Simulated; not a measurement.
**Nudged elastic band of CH6FOPSi (part 2 of 2)**

CH6FOPSi, SMILES CO[SiH](F)P; RKS PBE0-D4/def2-SVP. It belongs to a series of runs on one base structure; here: band between the two ends.

Geometry of the input (Å):
```
C  -1.5530  0.9070  -0.5310
O  -0.6559  -0.0943  -0.1191
Si 0.9340  0.1370  0.2490
F  1.0391  1.0886  1.5638
P  1.9033  -1.8270  0.7212
H  -2.4789  0.4268  -0.8800
H  -1.8066  1.5871  0.2997
H  -1.1453  1.5114  -1.3621
H  1.6235  0.8663  -0.8534
H  1.4495  -2.3873  -0.5133
H  0.7555  -2.2728  1.4458
```

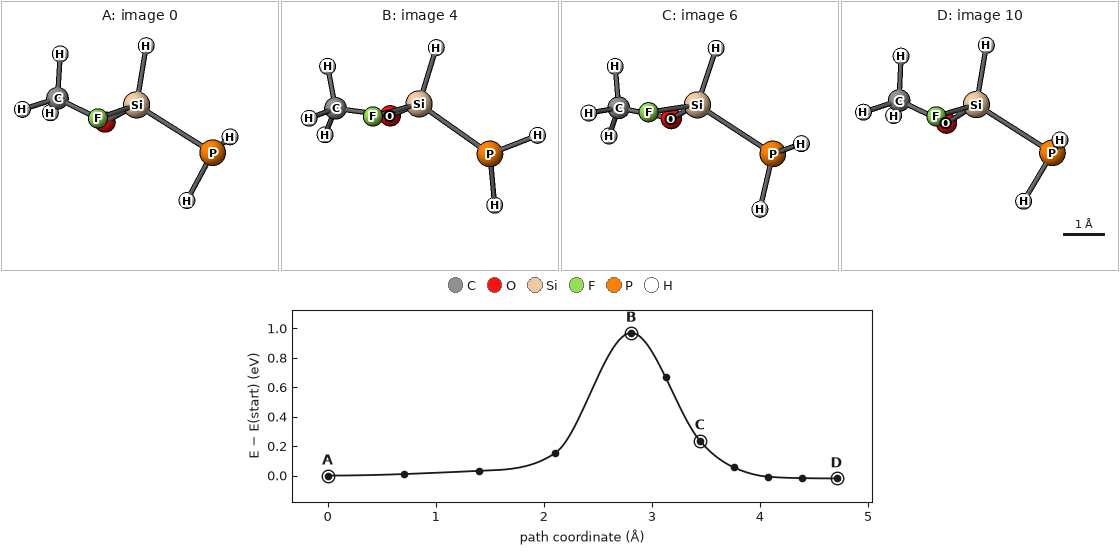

Fig. 1: Images of the last band (counted from 0; ball-and-stick, seen at a tilt) above the energy along the path; the line is a cubic interpolation that uses the forces. The highest image is number 4, 0.971 eV above the start and 0.990 eV above the end (the climbing image); the end lies 0.019 eV below the start. The path is 4.71 Å long. The band converged in 30 iterations.

```
Total energy: -23043.90895592 eV, -846.8480344077 hartree
Atom 0 at    -1.670749     1.063711    -0.461391 Å, force    -0.000038     0.000279     0.000317 eV/Å
Atom 1 at    -0.740079     0.008238    -0.457075 Å, force     0.000108    -0.000642    -0.000649 eV/Å
Atom 2 at     0.834776     0.102118     0.008330 Å, force     0.000083     0.000274    -0.000058 eV/Å
Atom 3 at     0.868277     1.228201     1.184587 Å, force     0.000382     0.000404    -0.000010 eV/Å
Atom 4 at     1.441740    -1.878284     0.608907 Å, force    -0.000262    -0.000163    -0.000286 eV/Å
Atom 5 at    -2.683137     0.638005    -0.398251 Å, force    -0.000081    -0.000060     0.000213 eV/Å
Atom 6 at    -1.522224     1.746879     0.390948 Å, force    -0.000081    -0.000028    -0.000057 eV/Å
Atom 7 at    -1.601279     1.647694    -1.395508 Å, force    -0.000125    -0.000134     0.000126 eV/Å
Atom 8 at     1.806414     0.572290    -1.011082 Å, force     0.000054     0.000065     0.000177 eV/Å
Atom 9 at     2.721755    -2.366716     0.326308 Å, force     0.000260    -0.000050     0.000399 eV/Å
Atom 10 at     0.609906    -2.819136     1.224827 Å, force    -0.000300     0.000055    -0.000170 eV/Å
Dipole moment:    -0.087028    -0.066025    -0.142261 e Å
this run last wrote the band of iteration 30 to [file]; this run last wrote the band within `neb.f_tol` of iteration 27 to [file]
```

The last band as extended XYZ (Å, eV, eV/Å)
```
11
Properties=species:S:1:pos:R:3:forces:R:3 image=0 energy=-23044.87960
C    -1.5530    0.9070   -0.5310    0.0117  -0.0060  -0.0008
O    -0.6559   -0.0943   -0.1191   -0.0093   0.0091   0.0011
Si    0.9340    0.1370    0.2490   -0.0013   0.0094  -0.0011
F     1.0391    1.0886    1.5638   -0.0019  -0.0065  -0.0063
P     1.9033   -1.8270    0.7212    0.0069  -0.0044   0.0008
H    -2.4789    0.4268   -0.8800   -0.0003  -0.0013  -0.0001
H    -1.8066    1.5871    0.2997   -0.0014   0.0015  -0.0002
H    -1.1453    1.5114   -1.3621    0.0001  -0.0048   0.0058
H     1.6235    0.8663   -0.8534    0.0000  -0.0014   0.0020
H     1.4495   -2.3873   -0.5133   -0.0014   0.0018   0.0019
H     0.7555   -2.2728    1.4458   -0.0033   0.0025  -0.0030
11
Properties=species:S:1:pos:R:3:forces:R:3 image=1 energy=-23044.86949
C    -1.5685    0.9198   -0.4949    0.0003   0.0059  -0.0011
O    -0.6697   -0.0981   -0.1287   -0.0087  -0.0085  -0.0076
Si    0.9210    0.1236    0.2433    0.0109   0.0090   0.0131
F     1.0055    1.1927    1.4665    0.0017  -0.0053   0.0022
P     1.8143   -1.8251    0.9036    0.0035   0.0037  -0.0126
H    -2.5530    0.4667   -0.6820    0.0008  -0.0034  -0.0034
H    -1.6781    1.6708    0.3058   -0.0021  -0.0005  -0.0025
H    -1.2482    1.4387   -1.4164    0.0039  -0.0046  -0.0006
H     1.6686    0.7365   -0.8914    0.0001   0.0070   0.0042
H     1.8497   -2.3015   -0.4438   -0.0144  -0.0053  -0.0073
H     0.5237   -2.3811    1.1585    0.0040   0.0021   0.0156
11
Properties=species:S:1:pos:R:3:forces:R:3 image=2 energy=-23044.84767
C    -1.5993    0.9526   -0.4623    0.0075   0.0200   0.0021
O    -0.6972   -0.0858   -0.1687   -0.0140  -0.0400   0.0103
Si    0.8992    0.0969    0.1982    0.0185   0.0072   0.0056
F     1.0112    1.2676    1.3224    0.0044   0.0112   0.0111
P     1.6745   -1.8284    1.0652    0.0036   0.0024  -0.0049
H    -2.6121    0.5288   -0.5262    0.0023  -0.0068  -0.0049
H    -1.5948    1.7270    0.3233   -0.0043   0.0011  -0.0057
H    -1.3671    1.4362   -1.4281    0.0100  -0.0135  -0.0024
H     1.6938    0.5852   -0.9646   -0.0039   0.0030   0.0041
H     2.2273   -2.2446   -0.1849   -0.0186   0.0037  -0.0141
H     0.4301   -2.4925    0.8462   -0.0055   0.0116  -0.0012
11
Properties=species:S:1:pos:R:3:forces:R:3 image=3 energy=-23044.72529
C    -1.6435    1.0353   -0.4628    0.0183  -0.0349   0.0046
O    -0.7243   -0.0353   -0.4301    0.0185  -0.0500   0.0283
Si    0.8495    0.0591    0.0509    0.0287  -0.0335   0.0180
F     0.8956    1.2296    1.1832    0.0275  -0.0050  -0.0020
P     1.6039   -1.7953    1.0929    0.1536   0.0853   0.4921
H    -2.6629    0.6257   -0.4041    0.0149  -0.0220  -0.0074
H    -1.4963    1.7269    0.3832    0.0162  -0.0266  -0.0088
H    -1.5596    1.6127   -1.4004    0.0378  -0.0483  -0.0055
H     1.7753    0.5188   -1.0230   -0.0376  -0.0433  -0.0227
H     2.4944   -2.3192    0.1123   -0.2178   0.0693  -0.2140
H     0.5334   -2.7153    0.9185   -0.0602   0.1090  -0.2825
11
Properties=species:S:1:pos:R:3:forces:R:3 image=4 energy=-23043.90893
C    -1.6707    1.0637   -0.4614    0.0000   0.0003   0.0003
O    -0.7401    0.0082   -0.4571    0.0001  -0.0006  -0.0006
Si    0.8348    0.1021    0.0083    0.0001   0.0003  -0.0001
F     0.8683    1.2282    1.1846    0.0004   0.0004   0.0000
P     1.4417   -1.8783    0.6089   -0.0003  -0.0002  -0.0003
H    -2.6831    0.6380   -0.3983   -0.0001  -0.0001   0.0002
H    -1.5222    1.7469    0.3909   -0.0001   0.0000  -0.0001
H    -1.6013    1.6477   -1.3955   -0.0001  -0.0001   0.0001
H     1.8064    0.5723   -1.0111    0.0001   0.0001   0.0002
H     2.7218   -2.3667    0.3263    0.0003  -0.0001   0.0004
H     0.6099   -2.8191    1.2248   -0.0003   0.0001  -0.0002
11
Properties=species:S:1:pos:R:3:forces:R:3 image=5 energy=-23044.21120
C    -1.6715    1.0557   -0.4612    0.0148  -0.0055   0.0066
O    -0.7342    0.0067   -0.4477    0.0368   0.0158   0.0451
Si    0.8406    0.1044    0.0272    0.0306   0.0092   0.1009
F     0.8752    1.2301    1.2019    0.0535  -0.0189   0.1080
P     1.3719   -1.9817    0.3757   -0.3873  -0.5597  -1.1875
H    -2.6824    0.6256   -0.3971    0.0150  -0.0067   0.0007
H    -1.5293    1.7444    0.3878   -0.0069   0.0090   0.0006
H    -1.6060    1.6363   -1.3981    0.0157  -0.0113   0.0028
H     1.7991    0.5766   -1.0081   -0.0223   0.0047   0.0246
H     2.7412   -2.3003    0.4293    0.0555   0.2762   0.4955
H     0.6609   -2.7548    1.3109    0.1946   0.2873   0.4027
11
Properties=species:S:1:pos:R:3:forces:R:3 image=6 energy=-23044.64115
C    -1.6663    1.0526   -0.4733    0.0086   0.0033   0.0011
O    -0.7312    0.0042   -0.4445    0.0003  -0.0035   0.0202
Si    0.8446    0.0729    0.0291    0.0129  -0.0861  -0.0136
F     0.8980    1.1594    1.2430    0.1057  -0.2182   0.1101
P     1.3239   -2.1024    0.2018   -0.1464  -0.3881  -0.5590
H    -2.6775    0.6220   -0.4169    0.0077   0.0043  -0.0022
H    -1.5341    1.7444    0.3751   -0.0002   0.0062  -0.0014
H    -1.5927    1.6303   -1.4112    0.0223  -0.0090  -0.0010
H     1.7930    0.5936   -0.9952   -0.0385   0.0481   0.0004
H     2.7019   -2.1981    0.5461   -0.1174   0.2936   0.2907
H     0.7057   -2.6359    1.3667    0.1450   0.3494   0.1546
11
Properties=species:S:1:pos:R:3:forces:R:3 image=7 energy=-23044.82417
C    -1.6599    1.0529   -0.4897    0.0044   0.0069  -0.0021
O    -0.7401   -0.0070   -0.4533   -0.0100  -0.0225  -0.0106
Si    0.8405    0.0173    0.0024   -0.0065  -0.0576  -0.0276
F     0.9368    0.9778    1.3157    0.0687  -0.1906   0.0581
P     1.3243   -2.1727    0.1298   -0.0003  -0.0933  -0.0821
H    -2.6761    0.6329   -0.4496   -0.0037   0.0190  -0.0043
H    -1.5339    1.7387    0.3650    0.0085  -0.0007   0.0005
H    -1.5661    1.6344   -1.4233    0.0194  -0.0004  -0.0001
H     1.7667    0.6374   -0.9868   -0.0457   0.0343  -0.0225
H     2.6571   -2.0748    0.6311   -0.0488   0.1388   0.0687
H     0.7160   -2.4940    1.3794    0.0140   0.1661   0.0221
11
Properties=species:S:1:pos:R:3:forces:R:3 image=8 energy=-23044.88733
C    -1.6490    1.0567   -0.5026    0.0049   0.0057  -0.0027
O    -0.7732   -0.0391   -0.4376    0.0041  -0.0273   0.0010
Si    0.8189   -0.0405   -0.0223    0.0038   0.0056   0.0020
F     0.9735    0.7795    1.3764    0.0142  -0.0422   0.0117
P     1.3617   -2.2099    0.1097   -0.0009  -0.0228  -0.0047
H    -2.6816    0.6773   -0.5043   -0.0032   0.0134  -0.0058
H    -1.5303    1.7316    0.3619    0.0043  -0.0015   0.0034
H    -1.4969    1.6411   -1.4271    0.0175  -0.0011   0.0014
H     1.6869    0.6829   -0.9944   -0.0323   0.0085  -0.0166
H     2.6422   -1.9551    0.6906   -0.0058   0.0451   0.0073
H     0.7134   -2.3816    1.3703   -0.0068   0.0166   0.0030
11
Properties=species:S:1:pos:R:3:forces:R:3 image=9 energy=-23044.89719
C    -1.6420    1.0541   -0.5034    0.0008   0.0019  -0.0014
O    -0.8175   -0.0727   -0.3470   -0.0022  -0.0073   0.0014
Si    0.7950   -0.0611   -0.0161   -0.0064   0.0041   0.0084
F     1.0319    0.7388    1.3823    0.0055  -0.0025  -0.0013
P     1.3957   -2.2139    0.1099    0.0041   0.0046   0.0000
H    -2.6747    0.7117   -0.6640   -0.0002   0.0035  -0.0044
H    -1.6261    1.6984    0.3921   -0.0026   0.0009   0.0008
H    -1.3423    1.6622   -1.3758    0.0070  -0.0014   0.0016
H     1.5735    0.6928   -1.0395   -0.0070  -0.0009  -0.0046
H     2.6458   -1.8858    0.7214    0.0029   0.0001  -0.0012
H     0.7260   -2.3815    1.3606   -0.0019  -0.0029   0.0006
11
Properties=species:S:1:pos:R:3:forces:R:3 image=10 energy=-23044.89893
C    -1.6445    1.0537   -0.5047    0.0007   0.0012   0.0017
O    -0.8427   -0.0755   -0.2685    0.0017   0.0013   0.0014
Si    0.7813   -0.0641    0.0010    0.0043   0.0059  -0.0088
F     1.0876    0.7433    1.3809   -0.0017  -0.0022  -0.0014
P     1.3936   -2.2142    0.1175   -0.0013   0.0004   0.0008
H    -2.6345    0.7165   -0.8454    0.0014   0.0008   0.0010
H    -1.7782    1.6521    0.4126   -0.0008  -0.0009  -0.0027
H    -1.2168    1.7077   -1.2864   -0.0015  -0.0014   0.0008
H     1.5039    0.6847   -1.0670   -0.0037  -0.0035   0.0058
H     2.6579   -1.8790    0.6950    0.0004  -0.0002   0.0012
H     0.7577   -2.3823    1.3857    0.0006  -0.0014   0.0001
```

Summary

- outcome: converged
- highest image above the start: 0.971 eV
- highest image above the end: 0.990 eV
- wall time: 6.2 min (CPU time 12 min)
- peak memory: 0.27 GiB

Notes

Whether the highest image is a saddle point, and of what order, was not checked.

Hardware: 2 threads of Intel Xeon 6975P-C (Granite Rapids). The host was shared, and the program was a development build.
